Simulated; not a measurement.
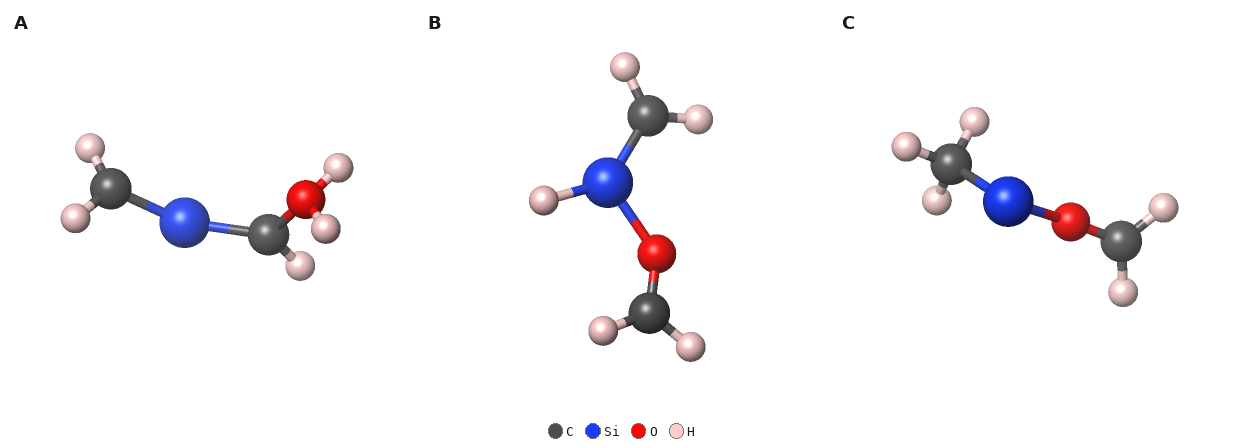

3 stationary structures of one formula. The species has charge +1 and is a spin singlet. Geometries: PBE0-D4/def2-TZVP. Electronic energies: RHF-CCSD(T) (frozen core)/def2-TZVPP, without zero-point energy. No frequency run is at hand to confirm each as a minimum. Each is one conformer, not always the lowest.

Question: Which is lowest in energy, and by how much?

Answer: C is lowest; B lies 84.4 kJ/mol above it, A lies 314.6 kJ/mol above it.

Timing: 3 timed runs behind this (CCSD(T)/def2-TZVPP; inputs of 9 atoms) took 22 to 26 s of wall time each, on 2 threads of AMD EPYC 9R45 or Intel Xeon 6975P-C. The hosts were shared, so the times are rough. The program was a development build.
